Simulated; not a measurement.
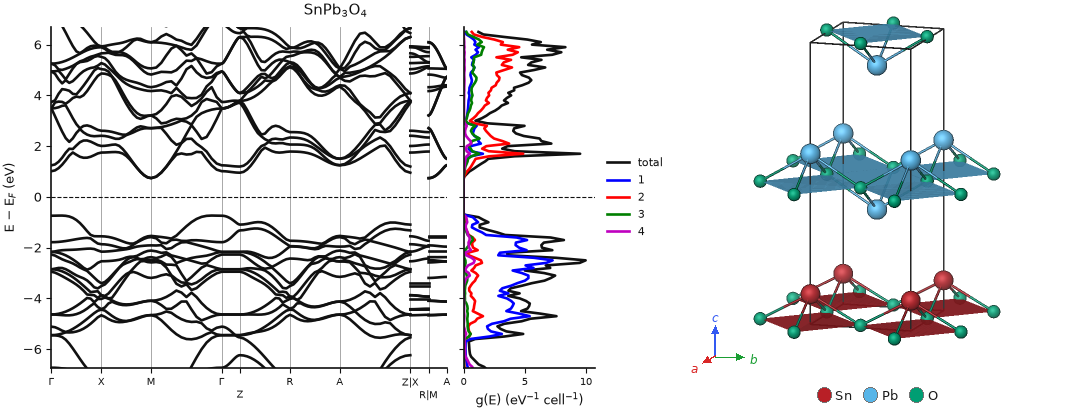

Band structure and density of states, beside the structure. Energies are counted from the Fermi level. The partial curves are projected on Löwdin-orthogonalised atomic shells.

Structure: SnPb$_{3}$O$_{4}$, space group P4mm, 8 atoms in the cell; a = 4.00 Å, b = 4.00 Å, c = 10.91 Å, α = 90.00°, β = 90.00°, γ = 90.00°.

Method: DFT PBE, scalar-relativistic, plane waves, PAW, no spin polarisation, 8×8×4 k mesh, 420 eV cutoff, Gaussian smearing of 0.02 eV.

> Assign each number in the legend. The candidates: O 2p, Pb 6p, Pb 6s, Sn 5p.

1 is O 2p; 2 is Pb 6p; 3 is Sn 5p; 4 is Pb 6s.

> Is there a gap? Give its size, its kind and where the band edges lie.

The material is gapped. The gap along this path is 1.47 eV and indirect, from the valence-band top between M and Γ to the conduction-band bottom at M; the smallest direct gap is 1.75 eV, at Γ.

The structure is an invented one, so it need not be a known or stable phase. Spin-orbit coupling is left out, which matters for Pb.

Timing: the PBE single point behind this (8 atoms in its input) took 2.7 min of wall time on one thread of Intel Xeon 6975P-C (Granite Rapids), with a peak memory of 1 GiB. The host was shared, so the time is rough. The program was a development build.
